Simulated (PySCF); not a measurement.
# CH5F3OSi2: core binding energies at several levels of theory

How much do the core binding energies of CH5F3OSi2 (`FC(F)(F)[SiH2]O[SiH3]`) depend on the level of theory, and what does each level cost?

Programs: PySCF 2.14.0, with density-fitted response routines of our own. Each step states its level of theory. These are calculated values for one molecule in the gas phase, unless marked as measured. Atoms are numbered from 0 throughout.

### Step 1. The starting structure

12 atoms, charge 0, multiplicity 1; geometry from: PBE0-D3(BJ)/def2-SVP.

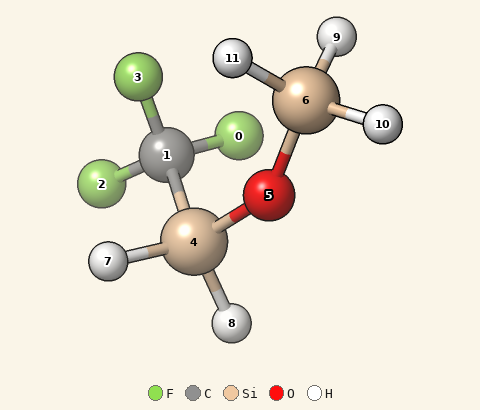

As it starts; fluorine green, carbon grey, silicon light orange, oxygen red, hydrogen white, atoms numbered.

### Step 2. X-ray photoelectron lines: SCAN, X2C

What the job is given:

```
{"job": {"kind": "xps"}, "charge": 0, "multiplicity": 1}
F     -2.156879     0.416320    -0.737424
C     -1.705837     0.025920     0.463343
F     -2.753993    -0.444168     1.153458
F     -1.270464     1.132111     1.096677
Si    -0.286571    -1.273136     0.312021
O      0.963985    -0.538716    -0.460877
Si     1.802051     0.881860    -0.704229
H      0.078317    -1.684263     1.694545
H     -0.790972    -2.419557    -0.485089
H      0.905850     1.894677    -1.331515
H      2.944281     0.580786    -1.609635
H      2.309540     1.400158     0.599485
```

Level: delta-SCF UKS SCAN, pcX-2 on the ionised atom, pcseg-1 elsewhere, spin-free X2C.

Run with:

```sh
$ OMP_NUM_THREADS=1 python probes_run.py task.json out
```

This one command runs all jobs of the session in turn.

Log:

```text
ground state, core basis on atom 0 (F), 162 functions
  cycle   1  E = -996.00220213  |g| = 1.05e+00
  cycle   2  E = -995.40476527  |g| = 2.10e+00
  cycle   3  E = -996.18148956  |g| = 1.87e-01
  cycle   4  E = -996.18671954  |g| = 1.12e-01
  cycle   5  E = -996.18881829  |g| = 1.55e-02
  cycle   6  E = -996.18887078  |g| = 4.33e-03
  cycle   7  E = -996.18887280  |g| = 2.02e-03
  cycle   8  E = -996.18887607  |g| = 7.63e-04
  cycle   9  E = -996.18887514  |g| = 1.17e-04
  E(ground) = -996.24902282 Eh
hole in F 1s of atom 0
  cycle   1  E = -969.79506032  |g| = 2.58e+00
  cycle   2  E = -968.93745934  |g| = 2.42e+00
  cycle   3  E = -970.39242036  |g| = 7.97e-01
  cycle   4  E = -970.60759276  |g| = 4.67e-01
  cycle   5  E = -970.67692489  |g| = 1.29e-01
  cycle   6  E = -970.68205359  |g| = 4.16e-02
  cycle   7  E = -970.68260927  |g| = 2.03e-02
  cycle   8  E = -970.68275395  |g| = 5.13e-03
  cycle   9  E = -970.68276630  |g| = 1.21e-03
  cycle  10  E = -970.68276708  |g| = 7.81e-04
  cycle  11  E = -970.68276758  |g| = 4.60e-04
  E(ion) = -970.75040810 Eh   <S^2> = 0.7574   hole on atom = 1.000   binding energy = 693.853 eV
ground state, core basis on atom 1 (C), 162 functions
  cycle   1  E = -996.15499813  |g| = 1.08e-01
  cycle   2  E = -996.15226167  |g| = 1.60e-01
  cycle   3  E = -996.15622012  |g| = 1.86e-02
  cycle   4  E = -996.15626630  |g| = 8.66e-03
  cycle   5  E = -996.15627795  |g| = 1.26e-03
  cycle   6  E = -996.15627897  |g| = 3.53e-04
  E(ground) = -996.21371612 Eh
hole in C 1s of atom 1
  cycle   1  E = -984.67736469  |g| = 1.50e+00
  cycle   2  E = -975.05901224  |g| = 3.80e+00
  cycle   3  E = -984.90856277  |g| = 8.41e-01
  cycle   4  E = -985.06363427  |g| = 6.64e-01
  cycle   5  E = -985.21498109  |g| = 1.05e-01
  cycle   6  E = -985.21676451  |g| = 8.24e-02
  cycle   7  E = -985.21906186  |g| = 2.01e-02
  cycle   8  E = -985.21920058  |g| = 7.03e-03
  cycle   9  E = -985.21921774  |g| = 4.23e-03
  cycle  10  E = -985.21922501  |g| = 1.55e-03
  cycle  11  E = -985.21922718  |g| = 5.09e-04
  cycle  12  E = -985.21922547  |g| = 1.15e-04
  E(ion) = -985.28001062 Eh   <S^2> = 0.7717   hole on atom = 1.000   binding energy = 297.521 eV
ground state, core basis on atom 4 (Si), 173 functions
  cycle   1  E = -996.24564469  |g| = 2.89e-01
  cycle   2  E = -996.24574520  |g| = 4.68e-02
  cycle   3  E = -996.24575910  |g| = 3.80e-02
  cycle   4  E = -996.24596257  |g| = 9.26e-03
  cycle   5  E = -996.24597667  |g| = 1.66e-03
  cycle   6  E = -996.24597875  |g| = 3.06e-04
  E(ground) = -996.26249636 Eh
hole in Si 1s of atom 4
  cycle   1  E = -927.26951570  |g| = 4.35e+00
  cycle   2  E = -926.29987560  |g| = 2.48e+00
  cycle   3  E = -927.46411706  |g| = 1.18e+00
  cycle   4  E = -928.27113243  |g| = 3.66e-01
  cycle   5  E = -928.27638266  |g| = 3.33e-01
  cycle   6  E = -928.31567683  |g| = 7.88e-02
  cycle   7  E = -928.31783997  |g| = 3.26e-02
  cycle   8  E = -928.31819779  |g| = 7.65e-03
  cycle   9  E = -928.31822172  |g| = 2.69e-03
  cycle  10  E = -928.31822389  |g| = 1.09e-03
  cycle  11  E = -928.31822425  |g| = 3.37e-04
  E(ion) = -928.34439380 Eh   <S^2> = 0.7523   hole on atom = 1.000   binding energy = 1848.146 eV
hole in Si 2p of atom 4
  cycle   1  E = -991.93065568  |g| = 1.23e+00
  cycle   2  E = -991.64738315  |g| = 1.22e+00
  cycle   3  E = -992.18240929  |g| = 3.69e-01
  cycle   4  E = -992.23695562  |g| = 1.70e-01
  cycle   5  E = -992.24529767  |g| = 6.34e-02
  cycle   6  E = -992.24693051  |g| = 2.47e-02
  cycle   7  E = -992.24714312  |g| = 6.68e-03
  cycle   8  E = -992.24715580  |g| = 2.38e-03
  cycle   9  E = -992.24716020  |g| = 4.62e-04
  E(ion) = -992.27637072 Eh   <S^2> = 0.7515   hole on atom = 1.003   binding energy = 108.468 eV
  2p3/2 = 108.224 eV   2p1/2 = 108.849 eV
ground state, core basis on atom 5 (O), 162 functions
  cycle   1  E = -996.18017650  |g| = 1.12e-01
  cycle   2  E = -996.17780360  |g| = 1.34e-01
  cycle   3  E = -996.18058171  |g| = 5.14e-02
  cycle   4  E = -996.18102715  |g| = 5.12e-03
  cycle   5  E = -996.18103206  |g| = 1.62e-03
  cycle   6  E = -996.18103283  |g| = 3.24e-04
  E(ground) = -996.23585703 Eh
hole in O 1s of atom 5
  cycle   1  E = -975.56119401  |g| = 2.23e+00
  cycle   2  E = -975.09931551  |g| = 2.20e+00
  cycle   3  E = -976.34053860  |g| = 4.06e-01
  cycle   4  E = -976.37365014  |g| = 2.35e-01
  cycle   5  E = -976.39089457  |g| = 7.63e-02
  cycle   6  E = -976.39267901  |g| = 1.66e-02
  cycle   7  E = -976.39279480  |g| = 4.78e-03
  cycle   8  E = -976.39280162  |g| = 2.08e-03
  cycle   9  E = -976.39280256  |g| = 9.96e-04
  cycle  10  E = -976.39280321  |g| = 1.95e-04
  E(ion) = -976.44812429 Eh   <S^2> = 0.7621   hole on atom = 1.000   binding energy = 538.452 eV
ground state, core basis on atom 6 (Si), 173 functions
  cycle   1  E = -996.24134467  |g| = 3.11e-01
  cycle   2  E = -996.23537212  |g| = 2.17e-01
  cycle   3  E = -996.23729788  |g| = 1.85e-01
  cycle   4  E = -996.24381192  |g| = 1.62e-02
  cycle   5  E = -996.24385458  |g| = 3.71e-03
  cycle   6  E = -996.24385517  |g| = 1.19e-03
  cycle   7  E = -996.24385575  |g| = 2.24e-04
  E(ground) = -996.26094706 Eh
hole in Si 1s of atom 6
  cycle   1  E = -927.28296071  |g| = 4.35e+00
  cycle   2  E = -926.09382478  |g| = 2.40e+00
  cycle   3  E = -920.57673315  |g| = 3.00e+00
  cycle   4  E = -928.16344373  |g| = 5.64e-01
  cycle   5  E = -928.26591696  |g| = 3.95e-01
  cycle   6  E = -928.32167180  |g| = 1.23e-01
  cycle   7  E = -928.32744065  |g| = 4.28e-02
  cycle   8  E = -928.32793594  |g| = 2.83e-02
  cycle   9  E = -928.32820887  |g| = 7.12e-03
  cycle  10  E = -928.32823138  |g| = 1.41e-03
  cycle  11  E = -928.32823008  |g| = 5.73e-04
  cycle  12  E = -928.32823173  |g| = 2.73e-04
  E(ion) = -928.35358038 Eh   <S^2> = 0.7522   hole on atom = 1.000   binding energy = 1847.854 eV
hole in Si 2p of atom 6
  cycle   1  E = -991.94385469  |g| = 1.23e+00
  cycle   2  E = -991.43101294  |g| = 1.25e+00
  cycle   3  E = -992.17250789  |g| = 3.80e-01
  cycle   4  E = -992.25448434  |g| = 7.50e-02
  cycle   5  E = -992.25484978  |g| = 8.14e-02
  cycle   6  E = -992.25698044  |g| = 2.04e-02
  cycle   7  E = -992.25712924  |g| = 6.33e-03
  cycle   8  E = -992.25714208  |g| = 3.50e-03
  cycle   9  E = -992.25714614  |g| = 9.92e-04
  cycle  10  E = -992.25714649  |g| = 2.51e-04
  E(ion) = -992.28509355 Eh   <S^2> = 0.7513   hole on atom = 1.003   binding energy = 108.188 eV
  2p3/2 = 107.934 eV   2p1/2 = 108.560 eV
```

Run time: 51 s. Hardware: 1 thread of Arm Neoverse V1, shared host; peak memory 0.62 GiB.

The holes in one table. −ε is the ground-state orbital energy:

| hole | stands for | environment | ΔSCF (eV; 2p as the shell's mean) | −ε (eV) | ⟨S²⟩ |
| --- | --- | --- | --- | --- | --- |
| F1s on F0 | F0, F2, F3 | fluorine of a CF3 group | 693.85 | 667.8 | 0.757 |
| C1s on C1 | C1 | CF3 carbon | 297.52 | 280.0 | 0.772 |
| Si1s on Si4 | Si4 | silicon bonded to C, O, 2 H | 1848.15 | 1794.7 | 0.752 |
| Si2p on Si4 | Si4 | silicon bonded to C, O, 2 H | 108.43 | 97.5 | 0.751 |
| O1s on O5 | O5 | oxygen bonded to 2 Si | 538.45 | 517.1 | 0.762 |
| Si1s on Si6 | Si6 | silicon bonded to O, 3 H | 1847.85 | 1794.3 | 0.752 |
| Si2p on Si6 | Si6 | silicon bonded to O, 3 H | 108.14 | 97.1 | 0.751 |

Each hole run stands for the others of its class of like atoms.

With the spin-orbit splitting: Si4 2p3/2 108.22, 2p1/2 108.85 eV; Si6 2p3/2 107.93, 2p1/2 108.56 eV. The table gives each 2p level as the mean over the whole 2p shell (two parts 2p3/2, one part 2p1/2), which differs a little from the single hole in the log.

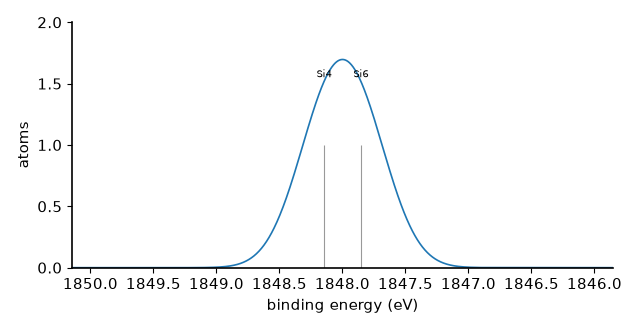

The Si1s photoelectron lines, weighted by the number of atoms. Lines are broadened to a width of 0.60 eV (Gaussian).

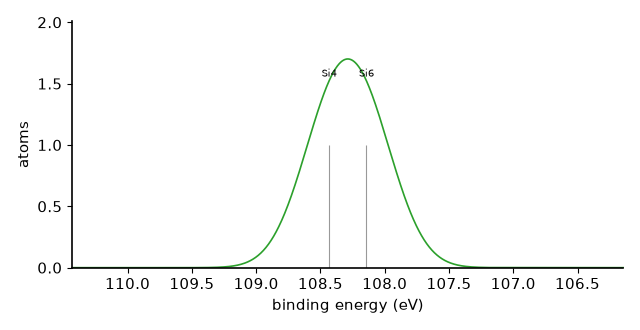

The Si2p photoelectron lines, weighted by the number of atoms. Lines are broadened to a width of 0.60 eV (Gaussian).

### Step 3. X-ray photoelectron lines: B3LYP, X2C

The job, as its differences from that of step 2:

```diff
@@ -1,2 +1,2 @@
-{"job": {"kind": "xps"}, "charge": 0, "multiplicity": 1}
+{"job": {"kind": "xps", "xc": "B3LYP"}, "charge": 0, "multiplicity": 1}
 F     -2.156879     0.416320    -0.737424
```

Level: delta-SCF UKS B3LYP, pcX-2 on the ionised atom, pcseg-1 elsewhere, spin-free X2C.

Log:

```text
ground state, core basis on atom 0 (F), 162 functions
  cycle   1  E = -996.14447554  |g| = 1.09e+00
  cycle   2  E = -995.67880350  |g| = 1.95e+00
  cycle   3  E = -996.34596070  |g| = 1.42e-01
  cycle   4  E = -996.34851473  |g| = 9.57e-02
  cycle   5  E = -996.35006025  |g| = 9.13e-03
  cycle   6  E = -996.35008327  |g| = 1.40e-03
  cycle   7  E = -996.35008302  |g| = 6.81e-04
  cycle   8  E = -996.35008323  |g| = 2.33e-04
  E(ground) = -996.35007119 Eh
hole in F 1s of atom 0
  cycle   1  E = -969.96885338  |g| = 2.60e+00
  cycle   2  E = -969.87024653  |g| = 2.19e+00
  cycle   3  E = -970.80013100  |g| = 4.55e-01
  cycle   4  E = -970.82242760  |g| = 3.57e-01
  cycle   5  E = -970.86331955  |g| = 2.23e-02
  cycle   6  E = -970.86346133  |g| = 9.22e-03
  cycle   7  E = -970.86349070  |g| = 4.16e-03
  cycle   8  E = -970.86349462  |g| = 5.54e-04
  cycle   9  E = -970.86349536  |g| = 1.56e-04
  E(ion) = -970.86349511 Eh   <S^2> = 0.7550   hole on atom = 1.000   binding energy = 693.525 eV
ground state, core basis on atom 1 (C), 162 functions
  cycle   1  E = -996.31023145  |g| = 8.51e-02
  cycle   2  E = -996.30900829  |g| = 1.16e-01
  cycle   3  E = -996.31111962  |g| = 9.24e-03
  cycle   4  E = -996.31112842  |g| = 4.33e-03
  cycle   5  E = -996.31113196  |g| = 5.76e-04
  cycle   6  E = -996.31113287  |g| = 1.64e-04
  E(ground) = -996.31126647 Eh
hole in C 1s of atom 1
  cycle   1  E = -984.83768006  |g| = 1.50e+00
  cycle   2  E = -977.68604017  |g| = 3.42e+00
  cycle   3  E = -985.16559055  |g| = 6.50e-01
  cycle   4  E = -985.30712327  |g| = 4.42e-01
  cycle   5  E = -985.36850733  |g| = 1.37e-01
  cycle   6  E = -985.37425424  |g| = 6.05e-02
  cycle   7  E = -985.37549927  |g| = 1.20e-02
  cycle   8  E = -985.37554875  |g| = 2.55e-03
  cycle   9  E = -985.37555326  |g| = 1.03e-03
  cycle  10  E = -985.37555330  |g| = 7.67e-04
  cycle  11  E = -985.37555281  |g| = 2.58e-04
  E(ion) = -985.37569165 Eh   <S^2> = 0.7615   hole on atom = 1.000   binding energy = 297.572 eV
ground state, core basis on atom 4 (Si), 173 functions
  cycle   1  E = -996.37392481  |g| = 1.68e-01
  cycle   2  E = -996.37408132  |g| = 4.54e-02
  cycle   3  E = -996.37422743  |g| = 2.39e-02
  cycle   4  E = -996.37431959  |g| = 4.51e-03
  cycle   5  E = -996.37432163  |g| = 1.16e-03
  cycle   6  E = -996.37432282  |g| = 1.71e-04
  E(ground) = -996.37436872 Eh
hole in Si 1s of atom 4
  cycle   1  E = -927.43772727  |g| = 4.39e+00
  cycle   2  E = -927.72672279  |g| = 2.04e+00
  cycle   3  E = -928.29210303  |g| = 6.86e-01
  cycle   4  E = -928.46096421  |g| = 3.44e-01
  cycle   5  E = -928.49822449  |g| = 1.15e-01
  cycle   6  E = -928.50388239  |g| = 2.36e-02
  cycle   7  E = -928.50404565  |g| = 8.36e-03
  cycle   8  E = -928.50406687  |g| = 2.24e-03
  cycle   9  E = -928.50407088  |g| = 3.06e-04
  E(ion) = -928.50409561 Eh   <S^2> = 0.7517   hole on atom = 1.000   binding energy = 1846.844 eV
hole in Si 2p of atom 4
  cycle   1  E = -992.06855223  |g| = 1.23e+00
  cycle   2  E = -992.08098747  |g| = 9.89e-01
  cycle   3  E = -992.36053659  |g| = 2.62e-01
  cycle   4  E = -992.38315601  |g| = 1.12e-01
  cycle   5  E = -992.38711963  |g| = 3.53e-02
  cycle   6  E = -992.38763714  |g| = 1.01e-02
  cycle   7  E = -992.38767211  |g| = 2.04e-03
  cycle   8  E = -992.38767330  |g| = 5.16e-04
  cycle   9  E = -992.38767268  |g| = 1.50e-04
  E(ion) = -992.38768817 Eh   <S^2> = 0.7518   hole on atom = 1.002   binding energy = 108.483 eV
  2p3/2 = 108.242 eV   2p1/2 = 108.862 eV
ground state, core basis on atom 5 (O), 162 functions
  cycle   1  E = -996.33415963  |g| = 7.28e-02
  cycle   2  E = -996.33372364  |g| = 6.40e-02
  cycle   3  E = -996.33423453  |g| = 3.61e-02
  cycle   4  E = -996.33444935  |g| = 2.76e-03
  cycle   5  E = -996.33445198  |g| = 4.86e-04
  E(ground) = -996.33439267 Eh
hole in O 1s of atom 5
  cycle   1  E = -975.73036039  |g| = 2.24e+00
  cycle   2  E = -975.39867484  |g| = 2.15e+00
  cycle   3  E = -976.53029617  |g| = 3.04e-01
  cycle   4  E = -976.55328431  |g| = 1.12e-01
  cycle   5  E = -976.55696682  |g| = 4.07e-02
  cycle   6  E = -976.55747018  |g| = 6.44e-03
  cycle   7  E = -976.55748532  |g| = 1.64e-03
  cycle   8  E = -976.55748595  |g| = 3.33e-04
  E(ion) = -976.55720434 Eh   <S^2> = 0.7566   hole on atom = 1.000   binding energy = 538.165 eV
ground state, core basis on atom 6 (Si), 173 functions
  cycle   1  E = -996.37166562  |g| = 1.81e-01
  cycle   2  E = -996.37010591  |g| = 1.26e-01
  cycle   3  E = -996.37139220  |g| = 8.71e-02
  cycle   4  E = -996.37277681  |g| = 1.06e-02
  cycle   5  E = -996.37279403  |g| = 1.25e-03
  cycle   6  E = -996.37279274  |g| = 4.04e-04
  E(ground) = -996.37298206 Eh
hole in Si 1s of atom 6
  cycle   1  E = -927.45066293  |g| = 4.38e+00
  cycle   2  E = -927.85815030  |g| = 1.96e+00
  cycle   3  E = -928.37751528  |g| = 5.51e-01
  cycle   4  E = -928.47607844  |g| = 3.11e-01
  cycle   5  E = -928.50984998  |g| = 9.74e-02
  cycle   6  E = -928.51399648  |g| = 8.26e-03
  cycle   7  E = -928.51401198  |g| = 5.86e-03
  cycle   8  E = -928.51402373  |g| = 1.04e-03
  cycle   9  E = -928.51402481  |g| = 1.47e-04
  E(ion) = -928.51417833 Eh   <S^2> = 0.7517   hole on atom = 1.000   binding energy = 1846.532 eV
hole in Si 2p of atom 6
  cycle   1  E = -992.08155236  |g| = 1.22e+00
  cycle   2  E = -992.15206328  |g| = 9.11e-01
  cycle   3  E = -992.38292416  |g| = 1.86e-01
  cycle   4  E = -992.39266481  |g| = 1.15e-01
  cycle   5  E = -992.39738851  |g| = 2.35e-02
  cycle   6  E = -992.39764992  |g| = 3.85e-03
  cycle   7  E = -992.39765439  |g| = 1.61e-03
  cycle   8  E = -992.39765520  |g| = 3.14e-04
  E(ion) = -992.39779757 Eh   <S^2> = 0.7516   hole on atom = 1.002   binding energy = 108.170 eV
  2p3/2 = 107.917 eV   2p1/2 = 108.538 eV
```

It took 73 s on 1 thread of Arm Neoverse V1, shared host; peak memory 0.76 GiB.

Binding energies by hole, beside the orbital energy of the ground state; the difference holds orbital relaxation and, for a density functional, its self-interaction error:

| hole | stands for | environment | ΔSCF (eV; 2p as the shell's mean) | −ε (eV) | ⟨S²⟩ |
| --- | --- | --- | --- | --- | --- |
| F1s on F0 | F0, F2, F3 | fluorine of a CF3 group | 693.53 | 673.2 | 0.755 |
| C1s on C1 | C1 | CF3 carbon | 297.57 | 283.3 | 0.762 |
| Si1s on Si4 | Si4 | silicon bonded to C, O, 2 H | 1846.84 | 1804.2 | 0.752 |
| Si2p on Si4 | Si4 | silicon bonded to C, O, 2 H | 108.45 | 100.0 | 0.752 |
| O1s on O5 | O5 | oxygen bonded to 2 Si | 538.16 | 521.3 | 0.757 |
| Si1s on Si6 | Si6 | silicon bonded to O, 3 H | 1846.53 | 1803.8 | 0.752 |
| Si2p on Si6 | Si6 | silicon bonded to O, 3 H | 108.12 | 99.6 | 0.752 |

Each hole run stands for the others of its class of like atoms.

With the spin-orbit splitting: Si4 2p3/2 108.24, 2p1/2 108.86 eV; Si6 2p3/2 107.92, 2p1/2 108.54 eV. The table gives each 2p level as the mean over the whole 2p shell (two parts 2p3/2, one part 2p1/2), which differs a little from the single hole in the log.

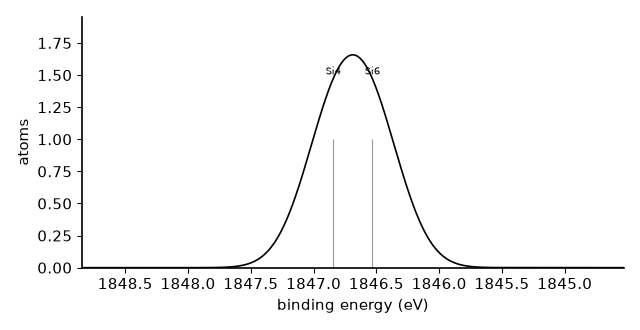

The Si1s photoelectron lines, weighted by the number of atoms. Lines are broadened to a width of 0.60 eV (Gaussian).

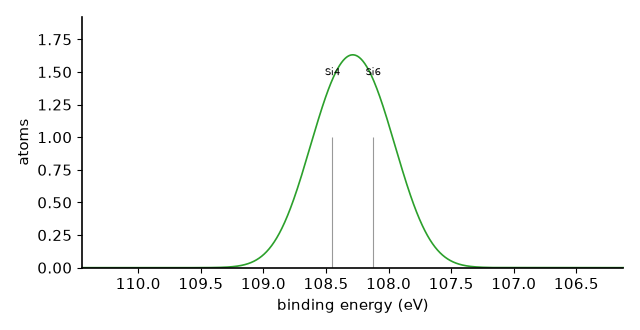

The Si2p photoelectron lines, weighted by the number of atoms. Lines are broadened to a width of 0.60 eV (Gaussian).

[end of part 1 of 4]
